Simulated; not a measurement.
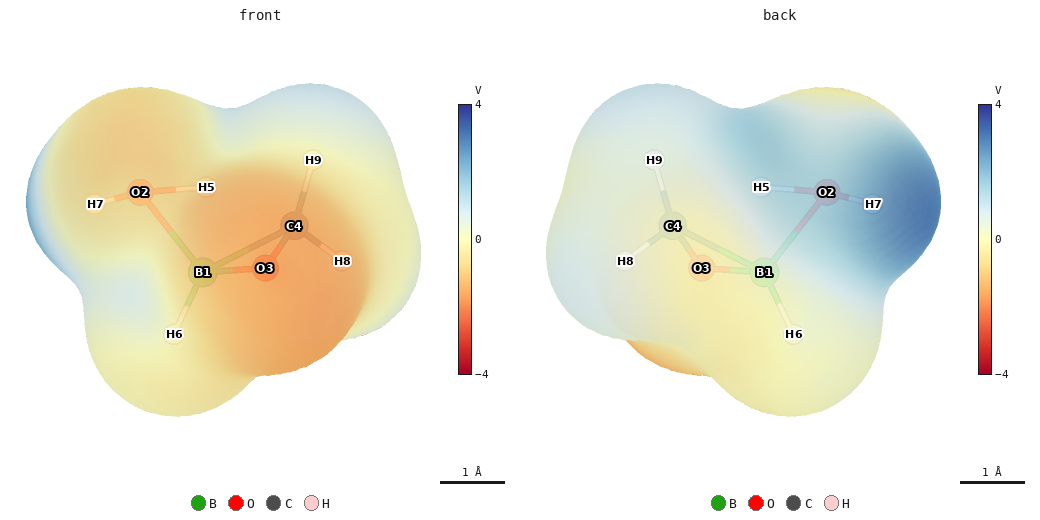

*CH₅BO₂. The molecular electrostatic potential painted on the density surface at 0.002 e/bohr³, seen from the front and from behind; red is negative and blue positive.*

A transition-state structure; geometry: PBE0-D4/def2-TZVP.

Theory: RKS PBE0-D4/def2-TZVPP.

Input file:

```
crystal:
  periodic: [false, false, false]
  atoms:
    - {symbol: B, position_ang: [-0.684980, -0.055223, 0.268241]}
    - {symbol: O, position_ang: [-0.292969, 1.471732, 0.043501]}
    - {symbol: O, position_ang: [0.015847, -0.698462, 1.262782]}
    - {symbol: C, position_ang: [0.753355, -0.777090, 0.013534]}
    - {symbol: H, position_ang: [0.370163, 0.647187, -0.490522]}
    - {symbol: H, position_ang: [-1.759819, -0.331701, -0.174512]}
    - {symbol: H, position_ang: [-0.903729, 1.866263, -0.587896]}
    - {symbol: H, position_ang: [0.742959, -1.756055, -0.460668]}
    - {symbol: H, position_ang: [1.759072, -0.366751, 0.125440]}
basis:
  gaussian: {orbitals: def2-TZVPP}
hamiltonian: {xc: pbe0, dispersion: d4}
output: {orbitals: {seedname: orbitals}}
```

Command:

```sh
dft run in.yaml --threads 2 --pin off --events-out ev --progress --plain --max-ram 4352MiB
```

Where is the surface potential most negative and most positive?

Answer. The most negative region (about −1.7 V) lies over O3, the most positive (about +3.1 V) over H7. O3 is a likely acceptor of a hydrogen bond.

The PBE0-D4/def2-TZVPP run behind this (9 atoms in its input) took 2.4 s of wall time on 2 threads of Intel Xeon Platinum 8259CL. The host was shared with other jobs. The program was a development build.
